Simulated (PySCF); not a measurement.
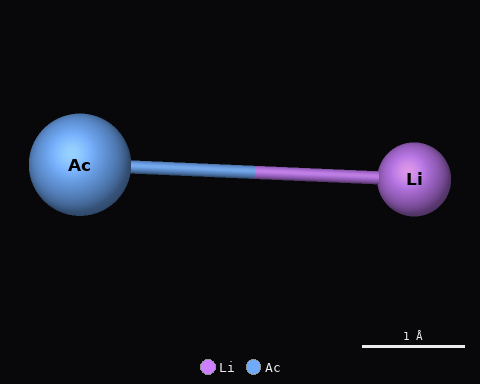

A diatomic species, drawn at its MP2/ANO-RCC-VDZP (ROHF) bond length. Charge 0, triplet. Singly occupied orbitals: π↑ σ↑. Program: PySCF 2.14.0; spin-free X2C-1e, Gaussian nucleus.

Give the equilibrium distance, the harmonic wavenumber and the dissociation energy to ground-configuration atoms with BP86/ANO-RCC-VDZP (UKS); HSE06/ANO-RCC-VDZP (UKS); M06-L/ANO-RCC-VDZP (UKS); MP2/ANO-RCC-VDZP (ROHF); PBE/ANO-RCC-VDZP (UKS); PBE0/ANO-RCC-VDZP (UKS); SCS-MP2/ANO-RCC-VDZP (ROHF).

The species is AcLi.

```
                      level  r_e (Å)  ω_e (cm⁻¹)  D_e (eV)
    BP86/ANO-RCC-VDZP (UKS)    3.368         217      0.53
   HSE06/ANO-RCC-VDZP (UKS)    3.385         208      0.50
   M06-L/ANO-RCC-VDZP (UKS)    3.375         227      0.62
    MP2/ANO-RCC-VDZP (ROHF)    3.332         227      0.44
     PBE/ANO-RCC-VDZP (UKS)    3.360         219      0.57
    PBE0/ANO-RCC-VDZP (UKS)    3.384         206      0.48
SCS-MP2/ANO-RCC-VDZP (ROHF)    3.334         230      0.39
```

The run warned: the curve is not smooth near the minimum.
